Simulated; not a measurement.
**What do other settings change for random alloy of the bcc Mo-W line, x = 0.5 (54 atoms)?**

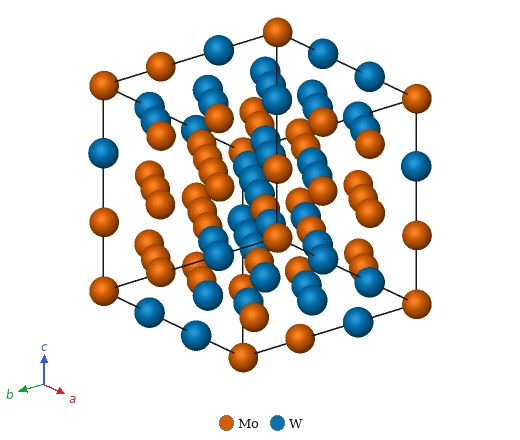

The cell (molybdenum orange, tungsten blue). Some periodic images of atoms are drawn too.

The cell holds 54 atoms: 27 Mo and 27 W. Its edges and angles: a = 9.518 Å, b = 9.518 Å, c = 9.518 Å, α = 90.0°, β = 90.0°, γ = 90.0°. It derives from Mo (bcc Mo-W) and W, repeated 3×3×3. Bcc Mo-W: 54 atoms, 27 of 54 Mo sites given to W at random, cell and internal coordinates interpolated linearly between the end members (Vegard's rule); not relaxed, displaced by a Gaussian of 0.02 Å. Lattice constants are starting values near those of PBE.

Geometry: as built.

Reference run: Kohn-Sham DFT, PBE, PAW (set soft_2), plane waves, cutoff 420 eV, k-mesh 2×2×2, fermi-dirac smearing of 0.1 eV.

- r.m.s. force component: 0.3157 eV/Å
- pressure: 0.08313 GPa
- spacing of highest filled and lowest empty level: 0.0287 eV
- SCF cycles: 7
- time: 3.1 min on 4 threads of Arm Neoverse V1, shared host

**Question.** The same geometry is run again with each of these changes. How far do the results move, and how long does each run take?
- functional PBEsol
- support functions low
- cutoff 250 eV
- rPW86 exchange with PBE correlation+rVV10
- scf.mixing.preconditioner = "none" and total_charge = -1

Each row is set against the plane-wave reference (Kohn-Sham DFT, PBE, PAW (set soft_2), plane waves; r.m.s. force component 0.316 eV/Å). Energies are set beside the reference only for runs with its functional, potentials and electron count. The program adds a Pulay correction for the finite basis to its stress, so pressure follows the cutoff otherwise than in a code without one. Times are for 4 threads of Arm Neoverse V1, shared host. The reference's time includes the DOS, ELF and grids, which some other runs skip.

```csv
run,"Δ force, r.m.s. (meV/Å)",share of r.m.s. force (%),Δ energy (meV/atom),Δ pressure (GPa),cycles,time,host memory (GiB)
reference,-,-,-,-,7,3.1 min,6.7
functional PBEsol,17.6,5.59,-,-8.18,7,2.8 min,6.7
support functions low,0.938,0.297,-1.07,0.0285,9,2.4 min,2.5
cutoff 250 eV,17.4,5.52,498,0.673,7,86 s,3.8
rPW86 exchange with PBE correlation+rVV10,35.0,11.1,-,5.68,7,2.8 min,5.9
scf.mixing.preconditioner = "none" and total_charge = -1,6.59,2.09,-,-,18,3.9 min,6.7
```

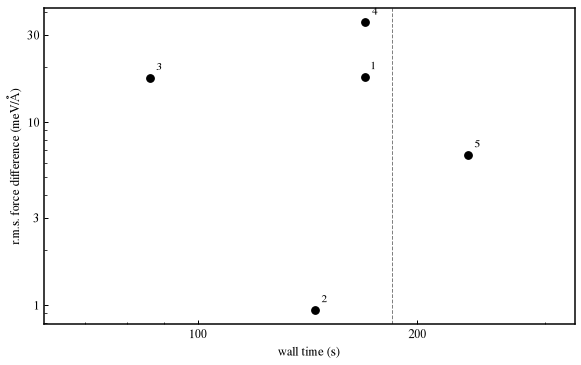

Force difference from the reference against wall time; the dashed line marks the reference's time. Points: 1 functional PBEsol; 2 support functions low; 3 cutoff 250 eV; 4 rPW86 exchange with PBE correlation+rVV10; 5 scf.mixing.preconditioner = "none" and total_charge = -1.

Among the changes of functional, dispersion, potentials or spin set against this reference, rPW86 exchange with PBE correlation+rVV10 moves the forces most, by 35 meV/Å r.m.s. (11 %). Among numerical settings the force difference runs from 0.94 meV/Å (support functions low) to 17 meV/Å (cutoff 250 eV). Differences between support functions and plane waves include what basis error the plane-wave run still has. 

[Logs are printed without paths, hosts, clocks, repeated set-up lines and the standing remarks that a program may print on its own settings, such as how far it seeks lower states.]

[Hosts, paths, dates, database ids (printed as entryN), source tags and the programs' standing remarks are cut or masked in the printed files.]
